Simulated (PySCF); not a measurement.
## Electronic structure of C2H9BF2Si2 in real space

```yaml
atoms:
  - { symbol: F, position_ang: [-1.2629, -1.9368, -1.6757] }
  - { symbol: B, position_ang: [-0.6549, -0.8058, -1.3463] }
  - { symbol: F, position_ang: [-0.3070, -0.0771, -2.3960] }
  - { symbol: C, position_ang: [-0.4735, -0.3386, 0.1216] }
  - { symbol: Si, position_ang: [-2.1272, 0.4794, 0.6804] }
  - { symbol: C, position_ang: [0.6883, 0.6448, 0.3297] }
  - { symbol: Si, position_ang: [2.3796, -0.1797, 0.0455] }
  - { symbol: H, position_ang: [-0.3376, -1.2065, 0.7734] }
  - { symbol: H, position_ang: [-1.9276, 0.8427, 2.0861] }
  - { symbol: H, position_ang: [-2.3745, 1.6815, -0.1174] }
  - { symbol: H, position_ang: [-3.2349, -0.4652, 0.5448] }
  - { symbol: H, position_ang: [0.6452, 1.0607, 1.3395] }
  - { symbol: H, position_ang: [0.5694, 1.4849, -0.3565] }
  - { symbol: H, position_ang: [2.5355, -1.2579, 1.0281] }
  - { symbol: H, position_ang: [3.4298, 0.8222, 0.2352] }
  - { symbol: H, position_ang: [2.4445, -0.7397, -1.3040] }
```

Geometry: GFN2-xTB.

Computed with PBE0/pcSseg-1, SCF density, gas phase, non-relativistic in PySCF.

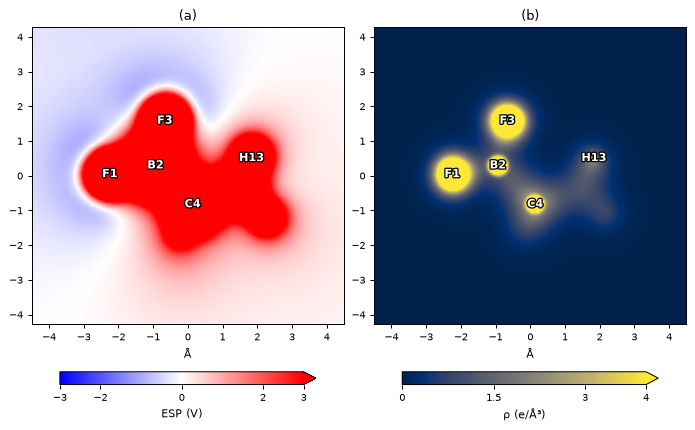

Figure 1. (a) molecular electrostatic potential; (b) electron density on the plane of atoms F1, B2 and C4.

Question: Interpret the plot.

Answer:
- The section cuts through F, B, C and H sites.
- B–F (1.32 Å): ρ is about 2.2 e/Å³ halfway.
- C–B (1.55 Å): ρ is about 1.5 e/Å³ halfway.
- In this plane, outside the dense part of the molecule, the potential is most negative (−0.9 V) near F1.

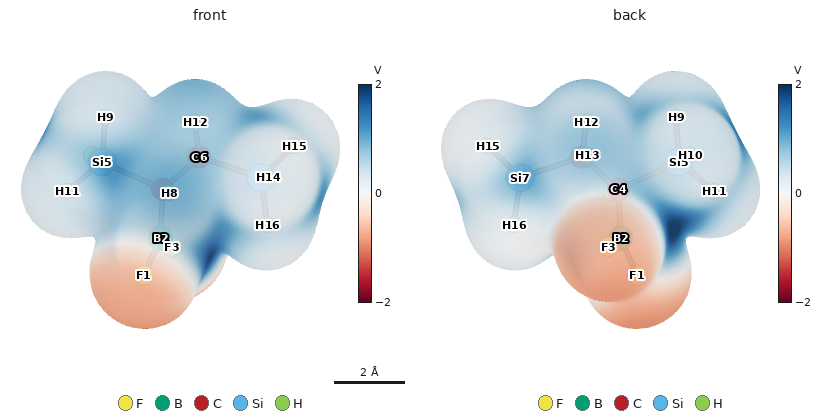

Figure 2. The electrostatic potential painted on the density surface at 0.002 e/bohr³, seen from the front and from behind; the colour scale runs from red (negative) to blue (positive).

Question: Describe the electrostatic potential map.

Answer: The most negative region (about −0.9 V) lies over F1 and F3, the most positive (about +1.9 V) over B2 and Si5.

Question: How polar is the molecule by this calculation?

Answer: Its dipole moment is 1.95 D.

The PBE0/pcSseg-1 NMR shielding run behind this (16 atoms in its input) took 30 s of wall time on one thread of Arm Neoverse V2, with a peak memory of 0.81 GiB. The host was shared with other jobs, which can slow a run.
